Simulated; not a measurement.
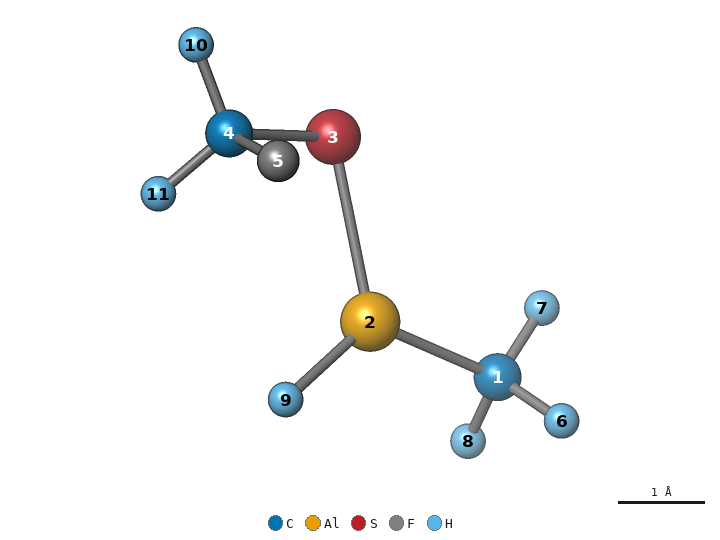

Orthographic view. Distant atoms are faded towards the background colour. The computed structure is the end point of a PBE-D4/def2-SVP optimisation. No frequency run is at hand to confirm it as a minimum.

Give the geometry as a Z-matrix, atoms in numerical order, with these reference atoms: 2 to 1; 3 to 2, 1; 4 to 3, 2, 1; 5 to 4, 3, 2; 6 to 1, 2, 3; 7 to 1, 6, 2; 8 to 1, 7, 6; 9 to 2, 1, 7; 10 to 4, 5, 3; 11 to 4, 10, 5.

```
C  
Al   1   1.958
S    2   2.213   1   118.6
C    3   1.840   2    98.9   1  -169.7
F    4   1.378   3   112.0   2    66.4
H    1   1.112   2   110.6   3   120.4
H    1   1.109   6   107.8   2   123.8
H    1   1.112   7   108.1   6  -114.7
H    2   1.600   1   125.5   7   177.1
H    4   1.111   5   109.3   3  -117.6
H    4   1.111  10   110.0   5   119.6
```

Time and hardware: the calculation behind this (11 atoms in its input) took 41 s on 4 threads of Arm Neoverse V1. The host was shared with other jobs. The program was a development build.
